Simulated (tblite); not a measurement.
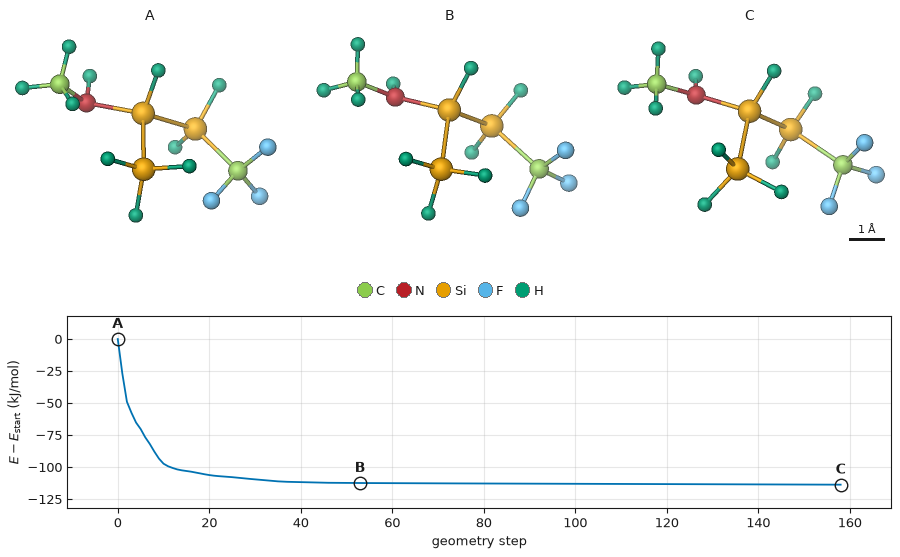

Frames of a relaxation of C$_{2}$H$_{10}$F$_{3}$NSi$_{3}$, marked on the history of the run. The picture is a ball-and-stick view, seen from a free direction.

Theory: GFN2-xTB geometry optimisation, gas phase in tblite. 

Q: Describe the path.

A: After 158 geometry steps the energy has fallen by 113.6 kJ/mol. The atom that moves furthest after the best rigid fit is an H atom (1.02 Å). By element the largest moves are H 1.02 Å, F 0.79 Å, N 0.42 Å, Si 0.31 Å, C 0.28 Å. Among the contacts that change: Si–Si 2.227 → 2.320 Å, Si–Si 2.255 → 2.334 Å, C–Si 1.882 → 1.941 Å, H–N 1.065 → 1.010 Å. Bond angles that change, for instance: C–N–Si 105.4° → 122.6°, Si–Si–H 107.4° → 121.4°, N–Si–Si 113.6° → 101.5°. Among other motions, groups turn about C–Si by about 30°, Si–Si by about 20°, Si–Si by about 20°. From step 0 to 53: an F atom moves most (0.58 Å), energy −112.3 kJ/mol. From step 53 to 158: an H atom moves most (0.75 Å), energy −1.29 kJ/mol.

| step | E − E(0), kJ/mol |
| --- | --- |
| 0 | 0.00 |
| 1 | -26.97 |
| 2 | -48.94 |
| 3 | -57.60 |
| 4 | -65.19 |
| 5 | -70.20 |
| 6 | -76.65 |
| 7 | -81.86 |
| 8 | -87.86 |
| 9 | -93.29 |
| 10 | -97.25 |
| 18 | -104.83 |
| 26 | -108.13 |
| 33 | -110.45 |
| 41 | -111.76 |
| 49 | -112.24 |
| 57 | -112.40 |
| 65 | -112.52 |
| 72 | -112.62 |
| 80 | -112.72 |
| 88 | -112.84 |
| 96 | -112.97 |
| 103 | -113.04 |
| 111 | -113.10 |
| 119 | -113.20 |
| 127 | -113.32 |
| 135 | -113.36 |
| 142 | -113.44 |
| 150 | -113.57 |
| 158 | -113.63 |

Timing: the GFN2-xTB geometry optimisation behind this (19 atoms in its input) needed 1.3 s of wall time on one thread of Arm Neoverse V2, with a peak memory of 0.18 GiB. The host was shared, so the time is rough.
